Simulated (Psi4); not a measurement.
**PBE0-1/3/jun-cc-pVTZ (density fitting) run of C2H5O− (SMILES [CH2-]OC)**

What is the energy change on altering one bond length of C2H5O− at PBE0-1/3/jun-cc-pVTZ (density fitting)? 

Program for the calculation: Psi4 1.11.

### 1 Starting point

C2H5O− has 8 atoms, charge -1, and is taken as a singlet. SMILES: `[CH2-]OC`. The shape is that of a GFN2-xTB optimisation.

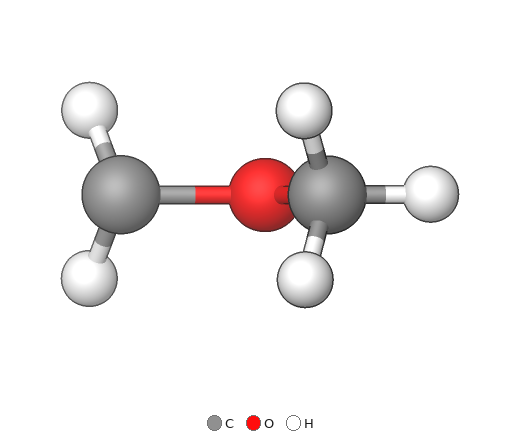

Viewed from a chosen angle; carbon grey, oxygen red, hydrogen white.

### 2 The polarisability at PBE0-1/3/jun-cc-pVTZ (density fitting)

Input file c2h5o.py:

```python
import psi4

psi4.set_memory('1600 MB')
psi4.set_num_threads(1)
psi4.core.set_output_file('psi4.out', False)

m = psi4.geometry("""
-1 1
C     -1.059290     0.709970    -0.412560
O      0.250020    -0.051170    -0.658390
C      0.738580    -0.533880     0.525560
H     -1.761400     0.212530    -1.154410
H     -0.846530     1.708590    -0.911070
H      0.949500     0.267150     1.262520
H      1.684770    -1.069560     0.327350
H      0.044350    -1.243620     1.021010
units angstrom
""")

psi4.set_options({
    'basis': 'jun-cc-pVTZ',
})

e_tot = psi4.properties('pbe0-13', properties=['dipole_polarizabilities'])
print(f'pbe0-13 energy: {e_tot:.10f} Eh')
```

The run is started by

```
$ python c2h5o.py
```

psi4.out:

```text
=> Loading Basis Set <=

    Name: JUN-CC-PVTZ
    Role: ORBITAL
    Keyword: BASIS

         ---------------------------------------------------------
                                   SCF
                              RKS Reference
                        1 Threads,   1525 MiB Core
         ---------------------------------------------------------

  ==> Geometry <==

    Molecular point group: c1
    Full point group: C1

    Geometry (in Angstrom), charge = -1, multiplicity = 1:

[... 144 lines left out ...]
                           Total Energy        Delta E     RMS |[F,P]|
[... 4 lines left out ...]
   @DF-RKS iter   3:  -154.18796423452963   -1.84285e+00   1.39323e-03 DIIS/ADIIS
[... 3 lines left out ...]
   @DF-RKS iter   7:  -154.22916776809225   -6.18526e-05   3.06500e-05 DIIS
[... 3 lines left out ...]
  Energy and wave function converged.
[... 36 lines left out ...]
    One-Electron Energy =                -363.2997366310834764
[... 3 lines left out ...]
    VV10 Nonlocal Energy =                  0.0000000000000000
[... 17 lines left out ...]
 Dipole Z            :         -1.4223075            1.4068051           -0.0155025
[... 4 lines left out ...]
         ---------------------------------------------------------
                       CPSCF Linear Response Solver
         ---------------------------------------------------------

   ==> Requested Responses <==

    Dipole polarizabilities

   ==> Coupled-Perturbed RKS Solver <==

    Maxiter             =         100
    Convergence         =   1.000E-06
    Number of equations =           3
   -----------------------------------------------------
     Iter   Residual RMS      Max RMS  Remain  Time [s]
   -----------------------------------------------------
    Guess      2.418e+00    2.493e+00       3         2
        1      1.029e+00    1.301e+00       3         5
        2      4.523e-01    5.341e-01       3         8
[... 10 lines of this table left out ...]
       13      5.214e-07    4.538e-07       0        39
   -----------------------------------------------------

    Solver has converged.

   ==> Response Properties <==

    => Dipole polarizabilities <=

              X          Y          Z
    ----- ---------- ---------- ----------
      X     64.98388   -9.11137    1.52226
      Y     -9.11136   56.85966   -5.09677
      Z      1.52226   -5.09676   75.66572

	total time  =         49 seconds =       0.82 minutes
```

On the terminal:

```text
pbe0-13 energy: -154.2291865449 Eh
```

It took 50 s on 1 thread of AMD EPYC 9B45 (Zen 5), shared host; peak memory 1.1 GiB.

### 3 The distorted shape

Input file job.inp:

```
memory 1600 mb

molecule {
  -1 1
  C     -1.86911299     1.43563439    -0.63946253
  O      0.60512432    -0.00271176    -1.10401391
  C      1.52836892    -0.91490145     1.13332734
  H     -3.32856360     0.40162349    -2.18151874
  H     -1.46705486     3.32275269    -1.58150990
  H      1.92694995     0.59882586     2.52597990
  H      3.31640888    -1.92718995     0.75876472
  H      0.21646435    -2.25611567     2.06959215
  units bohr
}

set basis jun-cc-pVTZ
set reference rks

result, w = properties('pbe0-13', properties=['dipole_polarizabilities'], return_wfn=True)
```

The run is started by

```
$ psi4 -n 1 job.inp job.out
```

job.out:

```text
Psi4 1.11 release

   => Loading Basis Set <=

    Name: JUN-CC-PVTZ
    Role: ORBITAL
    Keyword: BASIS

         ---------------------------------------------------------
                                   SCF
                              RKS Reference
                        1 Threads,   1525 MiB Core
         ---------------------------------------------------------

  ==> Geometry <==

    Molecular point group: c1
    Full point group: C1

    Geometry (in Bohr), charge = -1, multiplicity = 1:

[... 144 lines left out ...]
                           Total Energy        Delta E     RMS |[F,P]|
[... 4 lines left out ...]
   @DF-RKS iter   3:  -154.18227919457394   -1.89642e+00   1.37407e-03 DIIS/ADIIS
[... 3 lines left out ...]
   @DF-RKS iter   7:  -154.22156521081689   -6.52584e-05   2.87920e-05 DIIS
[... 3 lines left out ...]
  Energy and wave function converged.
[... 36 lines left out ...]
    One-Electron Energy =                -362.5082309186698240
[... 3 lines left out ...]
    VV10 Nonlocal Energy =                  0.0000000000000000
[... 17 lines left out ...]
 Dipole Z            :         -1.2464134            1.3450605            0.0986470
[... 8 lines left out ...]
   ==> Requested Responses <==

    Dipole polarizabilities

   ==> Coupled-Perturbed RKS Solver <==

    Maxiter             =         100
    Convergence         =   1.000E-06
    Number of equations =           3
   -----------------------------------------------------
     Iter   Residual RMS      Max RMS  Remain  Time [s]
   -----------------------------------------------------
    Guess      2.423e+00    2.499e+00       3         3
        1      1.028e+00    1.297e+00       3         6
        2      4.531e-01    5.314e-01       3         9
[... 10 lines of this table left out ...]
       13      5.103e-07    3.868e-07       0        39
   -----------------------------------------------------

    Solver has converged.

   ==> Response Properties <==

    => Dipole polarizabilities <=

              X          Y          Z
    ----- ---------- ---------- ----------
      X     64.53716   -7.92918    4.52643
      Y     -7.92917   56.03958   -4.28373
      Z      4.52643   -4.28372   76.99604

	total time  =         48 seconds =       0.80 minutes

    Psi4 run time: 0:00:48.34
```

Run time: 49 s. Hardware: 1 thread of AMD EPYC 9B45 (Zen 5), shared host; peak memory 1.1 GiB.

### 4 Summary of results

Level: PBE0-1/3/jun-cc-pVTZ (density fitting).

```
                                                         quantity          value
                                        first shape: total energy  -154.22919 Eh
                                         first shape: HOMO energy        0.62 eV
                                         first shape: LUMO energy        3.84 eV
                                       first shape: HOMO–LUMO gap        3.22 eV
                          first shape: mean static polarisability     65.8 bohr³
                                    distorted shape: total energy  -154.22158 Eh
                                     distorted shape: HOMO energy        0.54 eV
                                     distorted shape: LUMO energy        3.82 eV
                                   distorted shape: HOMO–LUMO gap        3.28 eV
                      distorted shape: mean static polarisability     65.9 bohr³
energy change with the C1–H4 bond stretched from 1.136 to 1.250 Å       0.207 eV
```

**Reading.** With the C1–H4 bond stretched from 1.136 to 1.250 Å the energy rises by 0.21 eV (20.0 kJ/mol). The first shape isn't relaxed at this level, so the change isn't measured from a minimum. The HOMO of this anion lies above zero, so its frontier levels hang on the basis. The HOMO (first shape) lies at positive energy, 0.62 eV: either the electron is unbound or self-interaction and a compact basis push the level up; values depend on the basis. The HOMO (distorted shape) lies at positive energy, 0.54 eV: either the electron is unbound or self-interaction and a compact basis push the level up; values depend on the basis.
